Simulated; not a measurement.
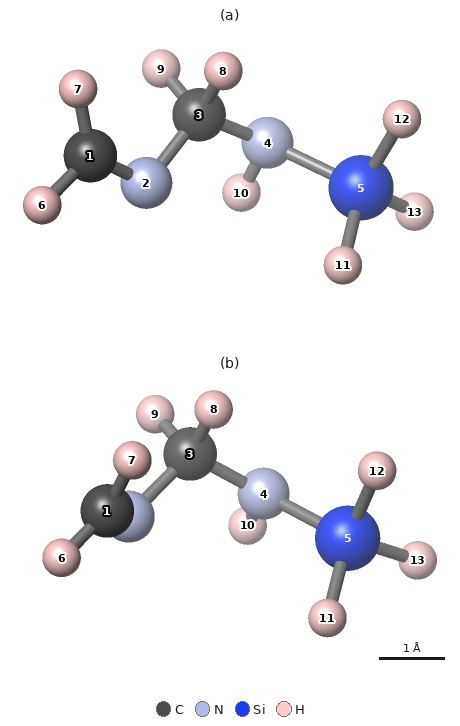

The structure of C₂H₈N₂Si (coarse preliminary run) before (top) and after (bottom) a relaxation, at one scale.

A ball-and-stick model, seen at a tilt.

The start comes from a force field.

Computed with an electronic-structure code, RKS PBE-D4/def2-SVP. Settings: force threshold 0.03 eV/Å; at most 200 steps.

### Summarise the run.

Over 17 accepted moves (19 points after the start) the energy falls by 13.2 kcal/mol. The largest force component goes from 3.6 to 0.03 eV/Å. The line search rejected the trial steps at points 6, 11 of the run, counted from 0. The atom that moves furthest after the best rigid fit is H7 (1.07 Å). By element the largest moves are H 1.07 Å, N 0.45 Å, C 0.37 Å, Si 0.30 Å. Some distances before and after: C1–H6 1.177 → 1.109 Å, Si5–H13 1.439 → 1.504 Å, N2–C3 1.425 → 1.463 Å, C1–N2 1.245 → 1.274 Å. Bond angles that change, for instance: Si5–N4–H10 102.2° → 115.9°, C3–N4–H10 103.7° → 112.3°, H8–C3–H9 100.0° → 107.1°. Among other motions, groups turn about N2–C3 by about 50°. The run took 27 s on 4 threads of Arm Neoverse V1 (shared host).
